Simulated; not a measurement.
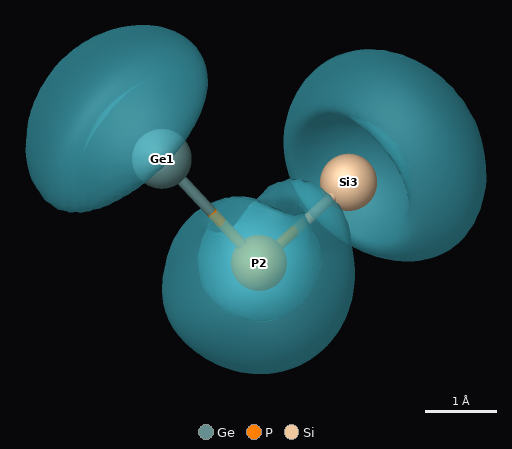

The picture shows: GePSi (charge +1). Isosurface of the ELF at 0.75 (cyan), seen at an oblique angle. Core shells and regions of very low density are left out.

Geometry: B3LYP-D3(BJ)/def2-SVP.

Computed with an electronic-structure code, isolated molecule in a Gaussian basis; Kohn-Sham density functional theory, functional PBE0.

### Identify the bonds, lone pairs and shells in this picture.

At this value the surface marks out one region on P in which the atom's valence shell and bonds are merged, one lobe on Ge, pointing away from the bonds (lone pairs) and one lobe on Si, pointing away from the bonds (lone pairs).

Values along some short contacts:
Si–P (2.12 Å): the ELF peaks at about 0.85 between the atoms (localised, covalent bonding). Ge–P (2.21 Å): the ELF peaks at about 0.80 in the valence shell of P, 1.0 Å from its nucleus, and is about 0.75 at the midpoint.

Run time: the run behind this (3 atoms in its input) took 13 s of wall time on one thread of AMD EPYC (Zen 3). The host was shared with other jobs. The program was a development build.
